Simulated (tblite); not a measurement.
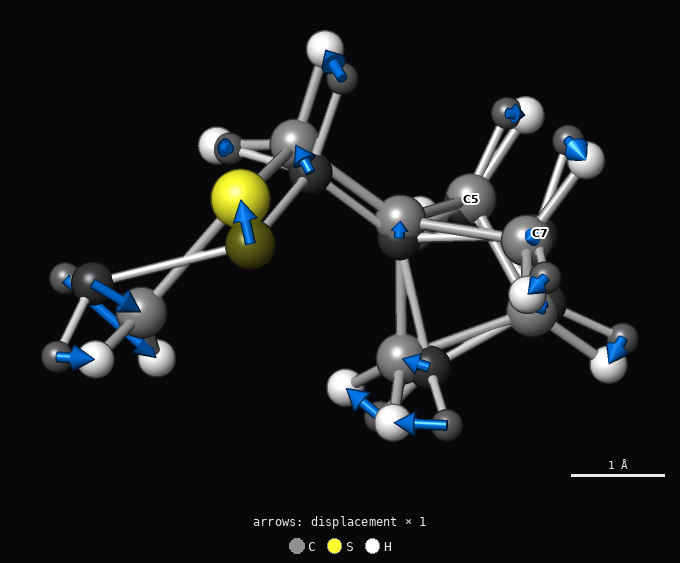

This is a relaxation of C₇H₁₁S (multiplicity 2). The starting structure is drawn faded, the final one solid; blue arrows show the displacements, at their true length. The two geometries are superimposed by the best rigid fit.

The picture is a ball-and-stick view, seen at a tilt.

Level of theory: GFN2-xTB geometry optimisation, gas phase in tblite. 

**What happened in the run?**

After 113 geometry steps the energy has fallen by 141.2 kJ/mol. An H atom moves most after the best rigid fit: 1.32 Å. Largest moves by element: H 1.32 Å, C 0.63 Å, S 0.50 Å. Among the contacts that change: C–C 1.362 → 1.500 Å, C–S 1.799 → 1.703 Å, C–C 1.469 → 1.537 Å, C–H 1.026 → 1.084 Å. Bond angles that change, for instance: C–C–C 139.2° → 128.4°, C–C–H 106.7° → 116.8°, H–C–H 120.0° → 111.0°. Among other motions, torsion angles change about C–S by about 30°, C–S by about 20°.

Timing: the GFN2-xTB geometry optimisation behind this (19 atoms in its input) took 0.69 s of wall time on one thread of Arm Neoverse V2, with a peak memory of 0.18 GiB. The host was shared with other jobs, which can slow a run.
